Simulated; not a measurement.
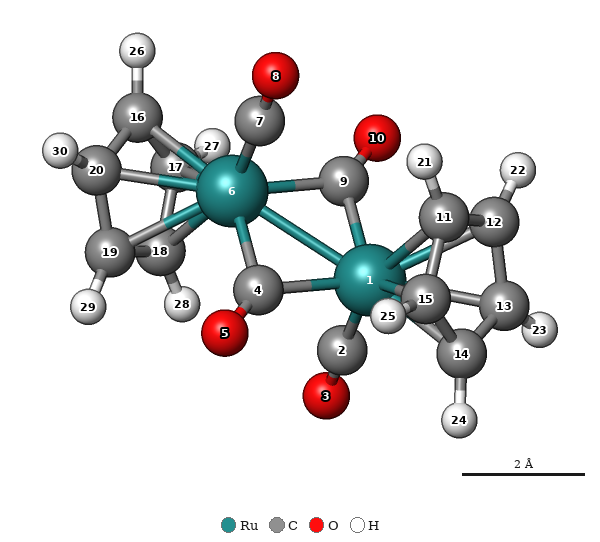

Figure 1. The structure (ball-and-stick view, seen at an oblique angle; atoms are numbered from 1 in the order of the input). Sticks mark near contacts. Bond lengths as drawn: C–C 1.43 to 1.45 Å, C–H 1.10 Å, C–O 1.17 to 1.19 Å, C–Ru 1.85 to 2.32 Å and Ru–Ru 2.72 Å.

**C₁₄H₁₀O₄Ru₂: single-point calculation**

- system: C₁₄H₁₀O₄Ru₂ ([CpRu(CO)2]2 bridged)
- method: RKS B2GP-PLYP/def2-SVPD

The geometry comes from this level: PBE-D4/def2-SVP.

**The input**
```yaml
crystal:
  periodic: [false, false, false]
  atoms:
    - {symbol: Ru, position_ang: [0.264178, -0.510002, 1.230062]}
    - {symbol: C, position_ang: [-1.167387, -1.672662, 1.168830]}
    - {symbol: O, position_ang: [-2.066166, -2.421427, 1.158589]}
    - {symbol: C, position_ang: [-0.882692, 1.050113, 0.623606]}
    - {symbol: O, position_ang: [-1.579720, 1.879368, 1.117777]}
    - {symbol: Ru, position_ang: [-0.263618, 0.508905, -1.230585]}
    - {symbol: C, position_ang: [1.165843, 1.674212, -1.168173]}
    - {symbol: O, position_ang: [2.063907, 2.423792, -1.157813]}
    - {symbol: C, position_ang: [0.884515, -1.051106, -0.624450]}
    - {symbol: O, position_ang: [1.583223, -1.879148, -1.118108]}
    - {symbol: C, position_ang: [2.187510, 0.565381, 1.963548]}
    - {symbol: C, position_ang: [2.420081, -0.852621, 1.997599]}
    - {symbol: C, position_ang: [1.475099, -1.432143, 2.896537]}
    - {symbol: C, position_ang: [0.669512, -0.358601, 3.452343]}
    - {symbol: C, position_ang: [1.127256, 0.867737, 2.885429]}
    - {symbol: C, position_ang: [-0.683476, 0.441145, -3.450343]}
    - {symbol: C, position_ang: [-1.072912, -0.832115, -2.937773]}
    - {symbol: C, position_ang: [-2.139686, -0.625530, -1.996842]}
    - {symbol: C, position_ang: [-2.444494, 0.778655, -1.966364]}
    - {symbol: C, position_ang: [-1.539496, 1.446453, -2.844223]}
    - {symbol: H, position_ang: [2.740657, 1.294059, 1.358811]}
    - {symbol: H, position_ang: [3.160617, -1.399030, 1.401363]}
    - {symbol: H, position_ang: [1.393571, -2.495176, 3.153254]}
    - {symbol: H, position_ang: [-0.126492, -0.470944, 4.197950]}
    - {symbol: H, position_ang: [0.710196, 1.862391, 3.083728]}
    - {symbol: H, position_ang: [0.099049, 0.627683, -4.195496]}
    - {symbol: H, position_ang: [-0.607073, -1.794070, -3.183019]}
    - {symbol: H, position_ang: [-2.650424, -1.407188, -1.421693]}
    - {symbol: H, position_ang: [-3.206895, 1.259227, -1.341592]}
    - {symbol: H, position_ang: [-1.514684, 2.522645, -3.052941]}
basis:
  gaussian: {orbitals: def2-SVPD, fitting: {mean_field: def2-universal-jkfit}, nuclear_model: gaussian}
hamiltonian: {xc: {name: B2GP-PLYP}}
multiplicity: 3
output: {forces: true}
```

Hardware: 2 CPU threads, shared host.

Command:
```bash
dft run in.yaml --threads 2 --pin off --events-out ev --progress --plain --max-ram 31744MiB --backend cuda --devices 0, --max-vram 18GiB
```

**What the program printed**
```
Error: YAML parse error: error: line 37 column 1: unknown field `multiplicity`, expected one of crystal, accuracy, basis, kpoints, hamiltonian, magnetization, projection, total_charge, correlation, batch, efield, external_charges, scf, relax, neb, saddle, md, ramp, phonons, dielectric, real_time, elastic, magnetic_configurations, gw, evaluate, workflow, output, checkpoint, execution
  --> <input>:37:1
   |
35 |   gaussian: {orbitals: def2-SVPD, fitting: {mean_field: def2-univ…
36 | hamiltonian: {xc: {name: B2GP-PLYP}}
37 | multiplicity: 3
   | ^ unknown field `multiplicity`, expected one of crystal, accuracy, basis, kpoints, hamiltonian, magnetization, projection, total_charge, correlation, batch, efield, external_charges, scf, relax, neb, saddle, md, ramp, phonons, dielectric, real_time, elastic, magnetic_configurations, gw, evaluate, workflow, output, checkpoint, execution
38 | output: {forces: true}
   |
```

**Outcome**

```json
{"quantity": "outcome", "value": "refused by the program"}
```

A setting was made wrong on purpose: key. The program refused the input: “YAML parse error: error: line 37 column 1: unknown field `multiplicity`, expected one of crystal, accuracy, basis, kpoints, hamiltonian, magnetization, projection, total_charge, correlation, batch, efield, external_charges, scf, relax, neb, saddle, md, ramp, phonons, dielectric, real_time, elastic, …”

Run time: the run behind this (30 atoms in its input) lasted 0.05 s of wall time on one NVIDIA H100 GPU, with 2 threads of AMD EPYC 7R13. The machine and GPU were shared, and the program was a development build.
